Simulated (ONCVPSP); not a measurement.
**Cr: pseudopotential generation**

Chromium (Cr, Z = 24), core [Ne] 3s2, reference valence 3p6 3d5 4s1, valence charge 12. Computed at this level: ONCV potential, Wu-Cohen, scalar-relativistic, made with ONCVPSP 4.0.1.

**The input**
```
# ATOM AND REFERENCE CONFIGURATION
# atsym  z   nc   nv     iexc    psfile
  Cr 24.00    4    3  -118130      upf
#
#   n    l    f
    1    0    2.00
    2    0    2.00
    2    1    6.00
    3    0    2.00
    3    1    6.00
    3    2    5.00
    4    0    1.00
#
# PSEUDOPOTENTIAL AND OPTIMIZATION
# lmax
    2
#
#   l,   rc,      ep,       ncon, nbas, qcut
    0    2.60    0.00    5    9    2.30
    1    1.50    0.00    4    8    9.50
    2    1.40    0.00    3    8   12.00
#
# LOCAL POTENTIAL
# lloc, lpopt,  rc(5),   dvloc0
    4    4    0.90    4.00
#
# VANDERBILT-KLEINMAN-BYLANDER PROJECTORs
# l, nproj, debl
    0    2    3.10
    1    3    1.00
    2    1    1.70
#
# MODEL CORE CHARGE
# icmod, fcfact, rcfact
    3    5.50    1.65
#
# LOG DERIVATIVE ANALYSIS
# epsh1, epsh2, depsh
   -3.00    5.00    0.02
#
# OUTPUT GRID
# rlmax, drl
    6.00    0.01
#
# TEST CONFIGURATIONS
# ncnf
    4
# nvcnf
#   n    l    f
    3
    3    1    6.00
    3    2    5.00
    4    0    0.00
#
    3
    3    1    6.00
    3    2    4.00
    4    0    0.00
#
    3
    3    1    6.00
    3    2    3.00
    4    0    0.00
#
    3
    3    1    6.00
    3    2    5.00
    4    0    0.50
#
```

Launched with:
```bash
oncvpsp.x < Cr.dat > Cr.out
```

**Log (extracts)**
```
ONCVPSP  (Optimized Norm-Conservinng Vanderbilt PSeudopotential)
scalar-relativistic version 4.0.1

#   n    l    f        energy (Ha)
    1    0    2.00    -2.1604698E+02
    2    0    2.00    -2.4501343E+01
    2    1    6.00    -2.0604875E+01
    3    0    2.00    -2.7116777E+00
    3    1    6.00    -1.6667725E+00
    3    2    5.00    -1.0754997E-01
    4    0    1.00    -1.4740077E-01

Reference configufation results
  iterations    40
  all-electron total energy (Ha)   -1.05014258D+03

Begin loop to  construct optimized pseudo wave functions
and semi-local pseudopoentials for all angular momenta

   Wellstate for l =  0  n =  7
     eigenvalue =   2.9526
     asymptotic potential =   3.4526
     half-point radius =  4.8162

Calculating optimized projector #   1

 for l=   0

    Fraction of norm inside rc  0.302879
    Optimizing pswf for qcut=   2.30 a_B^-1,  ecut=   2.64 Ha
    Residual kinetic energy error=  2.25D-03 Ha

    Energy error per electron        Cutoff
         Ha          eV             Ha
         0.01000     0.27211        1.62
         0.00100     0.02721        3.73
         0.00010     0.00272       23.28
         0.00001     0.00027       31.26

Calculating optimized projector #   2

 for l=   0

    Fraction of norm inside rc  0.149829
    Optimizing pswf for qcut=   2.30 a_B^-1,  ecut=   2.64 Ha
    Residual kinetic energy error=  2.98D-01 Ha

    Energy error per electron        Cutoff
         Ha          eV             Ha
         0.01000     0.27211       10.00
         0.00100     0.02721       34.63
         0.00010     0.00272       41.65
         0.00001     0.00027       46.04

WARNING wellstate: negative energy specified for n= 4 l=  1
WARNING scattering state with energy  0.25000000
WARNING will be used for the first projector

   Wellstate for l =  1  n =  4
     eigenvalue =   0.2500
     asymptotic potential =   0.7500
     half-point radius =  3.6043

   Wellstate for l =  1  n =  5
     eigenvalue =   1.2500
     asymptotic potential =   1.7500
     half-point radius =  3.9810

Calculating optimized projector #   1

 for l=   1

    Fraction of norm inside rc  0.902269
    Optimizing pswf for qcut=   9.50 a_B^-1,  ecut=  45.15 Ha
    Residual kinetic energy error=  7.06D-08 Ha

    Energy error per electron        Cutoff
         Ha          eV             Ha
         0.01000     0.27211       20.81
         0.00100     0.02721       27.15
         0.00010     0.00272       32.69
         0.00001     0.00027       37.26

Calculating optimized projector #   2

 for l=   1

    Fraction of norm inside rc  0.064269
    Optimizing pswf for qcut=   9.50 a_B^-1,  ecut=  45.15 Ha
    Residual kinetic energy error=  1.29D-08 Ha

    Energy error per electron        Cutoff
         Ha          eV             Ha
         0.01000     0.27211       15.95
         0.00100     0.02721       22.83
         0.00010     0.00272       28.95
         0.00001     0.00027       34.11

Calculating optimized projector #   3

 for l=   1

    Fraction of norm inside rc  0.067402
    Optimizing pswf for qcut=   9.50 a_B^-1,  ecut=  45.15 Ha
    Residual kinetic energy error=  1.87D-08 Ha

    Energy error per electron        Cutoff
         Ha          eV             Ha
         0.01000     0.27211       16.71
         0.00100     0.02721       23.51
         0.00010     0.00272       29.48
         0.00001     0.00027       34.53

Calculating optimized projector #   1

 for l=   2

    Fraction of norm inside rc  0.578234
    Optimizing pswf for qcut=  11.99 a_B^-1,  ecut=  71.94 Ha
    Residual kinetic energy error=  4.91D-06 Ha

    Energy error per electron        Cutoff
         Ha          eV             Ha
         0.01000     0.27211       39.28
         0.00100     0.02721       48.39
         0.00010     0.00272       55.91
         0.00001     0.00027       63.60

Construct Vanderbilt / Kleinmman-Bylander projectors

B matrix Hermiticity error, ll=   0
   1   2    7.0229E-05

  Orthonormal projector coefficients  7.9478E+00  1.0849E+00

B matrix Hermiticity error, ll=   1
   1   2    1.7172E-04
   1   3   -2.5481E-04
   2   3    3.4710E-05

  Orthonormal projector coefficients  1.7951E+00  4.4801E-01 -3.8312E-01

Model core correction analysis
  based on d2Exc/dn_idn_j

d2excae - all-electron derivatives

   -3.577503D-02   -2.341647D-02   -2.211521D-03
   -2.341675D-02   -2.133555D-02   -1.066909D-02
   -2.211447D-03   -1.065946D-02   -3.648426D-02

d2excps - pseudofunction derivatives with no core correction

   -4.354107D-02   -2.935084D-02   -1.970323D-03
   -2.935148D-02   -2.512974D-02   -1.075231D-02
   -1.970318D-03   -1.074260D-02   -3.639489D-02

rms 2nd derivative error    4.017781E-03

rmatch, rhocmatch    0.4970   21.8198

Teter function model core charge with specified parameters

d2excps - pseudofunction derivatives with core correction

   -3.579651D-02   -2.540969D-02   -1.930910D-03
   -2.540999D-02   -2.294779D-02   -1.073329D-02
   -1.930900D-03   -1.072358D-02   -3.639480D-02

rms 2nd derivative error    1.091349E-03

Pseudoatom total energy  -59.956983

Diagnostic tests using Vanderbilt-Kleinman-Bylander pseudopotentials
  1 or more projectors used as specified by nproj input data

   l    rcore       rmatch      e in        delta e   norm test  slope test

   0   2.6061352   2.6852631  -0.1474008  -0.0000003   1.0000017   0.9999790
   0   2.6061352   2.6852631   2.9525992   0.0000422   1.0000770   1.0000770

   1   1.5030821   1.5487190  -1.6667725   0.0000014   1.0001231   1.0001314
   1   1.5030821   1.5487190   0.2500000   0.0000264   1.0002413   1.0002413
   1   1.5030821   1.5487190   1.2500000   0.0000531   1.0002371   1.0002371

   2   1.4073591   1.4500896  -0.1075500   0.0000008   1.0000016   1.0000029

 Testing for bound ghosts
   n   l    E NL Schr. Eq   E Basis Diag.   E Cutoff

   1   0       -0.147401       -0.143102     51.06

   2   1       -1.666771       -1.666750    175.38

   3   2       -0.107549       -0.092977    130.12

 Testing for highly-localized positive-energy ghosts
       l    <radius>/rc     E Basis Diag.   E Cutoff

       0        0.369152        1.042538     51.06  WARNING - GHOST(+)

Test configuration 0

   n   l     f        eae           eps        diff
   1   0  2.0000 -216.04697895
   2   0  2.0000  -24.50134300
   2   1  6.0000  -20.60487453
   3   0  2.0000   -2.71167767
   3   1  6.0000   -1.66677247   -1.66677112    1.35D-06
   3   2  5.0000   -0.10754997   -0.10754918    7.83D-07
   4   0  1.0000   -0.14740077   -0.14740106   -2.89D-07

    Total energies and differences
      AE_ref= -1.05014258D+03  AE_tst= -1.05014258D+03  dif=  0.00D+00
      PS_ref= -5.99569835D+01  PS_tst= -5.99569835D+01  dif= -4.90D-13
      PSP excitation error=  4.90D-13

Test configuration 1

   n   l     f        eae           eps        diff
   1   0  2.0000 -216.30353221
   2   0  2.0000  -24.74747702
   2   1  6.0000  -20.85193917
   3   0  2.0000   -2.96672724
   3   1  6.0000   -1.92345999   -1.92119692    2.26D-03
   3   2  5.0000   -0.36126904   -0.36066249    6.07D-04

    Total energies and differences
      AE_ref= -1.05014258D+03  AE_tst= -1.04989113D+03  dif=  2.51D-01
      PS_ref= -5.99569835D+01  PS_tst= -5.97050335D+01  dif=  2.52D-01
      PSP excitation error= -5.01D-04

Test configuration 2

   n   l     f        eae           eps        diff
   1   0  2.0000 -216.82941433
   2   0  2.0000  -25.28880384
   2   1  6.0000  -21.39167603
   3   0  2.0000   -3.48849465
   3   1  6.0000   -2.43872477   -2.43732901    1.40D-03
   3   2  4.0000   -0.83899686   -0.83765223    1.34D-03

    Total energies and differences
      AE_ref= -1.05014258D+03  AE_tst= -1.04930254D+03  dif=  8.40D-01
      PS_ref= -5.99569835D+01  PS_tst= -5.91174676D+01  dif=  8.40D-01
      PSP excitation error=  5.23D-04

Test configuration 3

psatom: WARNING lschvkbb convergence error n,l,iter=   3   2   3
ea(ii),et,emin,emax -1.075492E-01 -1.183041E-01 -1.183041E-01 -1.183041E-01
run_config: WARNING for fully non-local PS atom, stg. 1
 WARNING no output for configuration 4

Test configuration 4

   n   l     f        eae           eps        diff
   1   0  2.0000 -216.16808203
   2   0  2.0000  -24.61774027
   2   1  6.0000  -20.72169642
   3   0  2.0000   -2.83220179
   3   1  6.0000   -1.78812200   -1.78711969    1.00D-03
   3   2  5.0000   -0.22823350   -0.22796835    2.65D-04
   4   0  0.5000   -0.25055450   -0.25102565   -4.71D-04

    Total energies and differences
      AE_ref= -1.05014258D+03  AE_tst= -1.05004335D+03  dif=  9.92D-02
      PS_ref= -5.99569835D+01  PS_tst= -5.98576728D+01  dif=  9.93D-02
      PSP excitation error= -7.90D-05
```

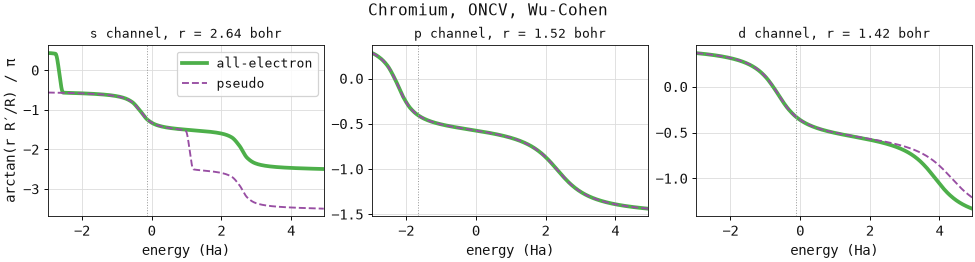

Fig. 1: Unwrapped phase arctan(r R′/R) in units of π against energy, all-electron (solid) and pseudo (dashed); the pseudo phase is matched to the all-electron one at the reference energy. Here R(r) is the radial function. A near-vertical step is a level narrower than the spacing of the points behind the curves. The dotted line marks the reference energy of the channel. Not drawn: f: not judged.

- Ghost states: Going away from the reference energies, the phases part by more than π/2 in: s at about 1.1 Ha (above its reference energy, pseudo phase lower, at the flagged ghost); s at about -2.7 Ha (below its reference energy, pseudo phase lower, at the 3s core level, which only the all-electron atom has). Such a step is either a state that only one of the two atoms has or an ordinary level shifted in energy. The separate test gives: no bound ghost flagged; GHOST(+) flagged for s at 28.4 eV.
- Range over which the phases agree within 0.05 rad: s: between about -2.6 and 0.9 Ha; p: over the whole range drawn; d: up to about 2.3 Ha.

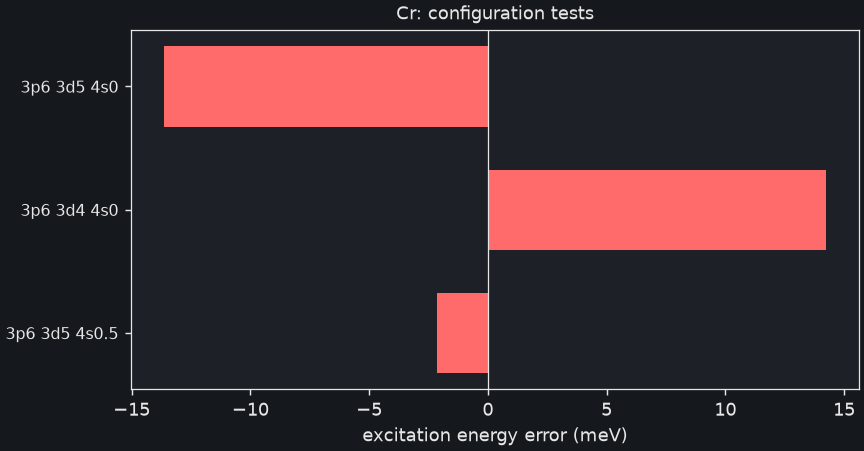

Fig. 2: Errors, all-electron minus pseudo, of the energies of valence configurations relative to the unpolarised reference 3p6 3d5 4s1. Not all tests gave a result: 1 of 4 tests not solved.

- Worst configuration: 3p6 3d4 4s0 (charge +2): the error is +14 meV on an all-electron energy of +22.86 eV relative to the reference, or 0.062 %.
- Configurations within 10 meV and within 50 meV: 1 and 3 of 3.
- Errors in meV: 3p6 3d5 4s0: -14; 3p6 3d4 4s0: +14; 3p6 3d5 4s0.5: -2.1.

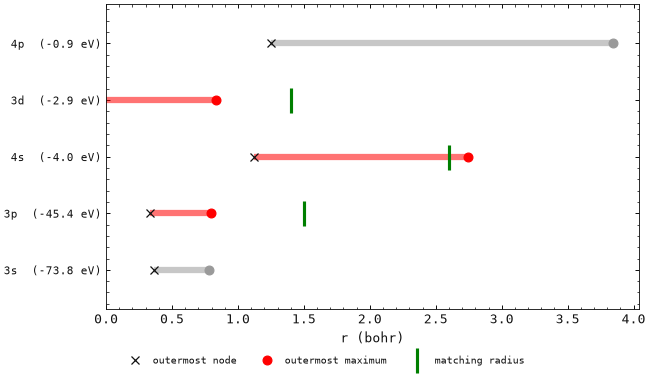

Fig. 3: Outer shells of the all-electron reference atom: each bar runs from the outermost node (or the nucleus) to the outermost maximum of u(r); the tick is the radius chosen for the pseudo-wave. Shells without a tick have no pseudo-wave of their own. Levels, nodes and maxima are from ld1.x, scalar-relativistic.

- Radii against the shells: 3p: 1.50 bohr, outside the maximum; 4s: 2.60 bohr, between node and maximum; 3d: 1.40 bohr, outside the maximum.

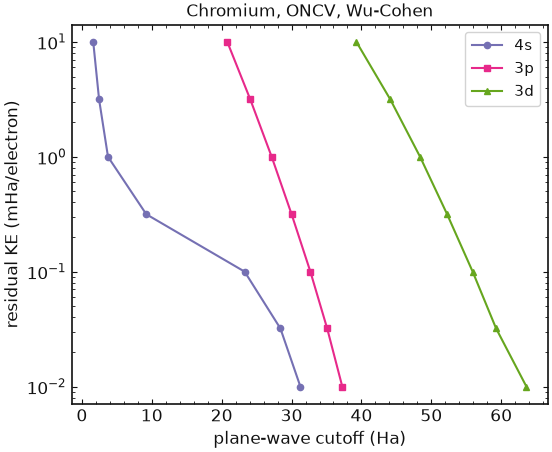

Fig. 4: Residual kinetic energy of the pseudo-waves (the first of each channel, and further valence shells) beyond the plane-wave cutoff, as the generator prints it.

- Hardest wave at 1 mHa per electron: 3d, with rc = 1.40 bohr and qcut = 12 1/bohr. The optimisation minimises, but can't always remove, the kinetic energy above qcut²/2 = 72.0 Ha, and a larger rc would as a rule soften the wave at some cost in transferability.
- Cutoffs for the occupied states: 48 Ha for 1 mHa and 56 Ha for 0.1 mHa per electron. The first is set by 3d.
- Cutoffs for 1 mHa per electron: 3d: 48 Ha; 3p: 27 Ha; 4s: 3.7 Ha.

**Results in brief**

- outcome: generated, with a spurious state above the valence levels
- cutoffs needed: 48 Ha and 56 Ha (the cutoffs at which the residual kinetic energy of the hardest occupied pseudo-wave falls to 1 and 0.1 mHa per electron)
- ghost test: no bound ghost flagged; GHOST(+) flagged for s at 28.4 eV
- configuration tests: 1 of 4 tests not solved
- rms error of d²Exc/dni dnj: 4.02 mHa without and 1.09 mHa with the model core
- largest excitation error among the tests solved: +14 meV (all-electron minus pseudo) for 3p6 3d4 4s0
- clearest signs, in the scattering phases, of states that the all-electron atom lacks: s near 1.0 Ha
- range over which the phases arctan(r R′/R) at the test radius agree within 0.05 rad (a looser test near the poles than one of phase shifts): s: between about -2.6 and 0.9 Ha; p: over the whole range computed; d: up to about 2.3 Ha; f: not judged, local potential alone
- hardware: 1 CPU thread, shared host
- wall time: 5.5 s

**Notes**

The scattering phases show an s state near 1.0 Ha, 1.2 Ha above the channel's reference energy, that the all-electron atom lacks; it spoils states at that energy. Warnings of the program, in the generation or the tests: wellstate: negative energy specified for n= 4 l= 1; psatom: WARNING lschvkbb convergence error n,l,iter= 3 2 3.
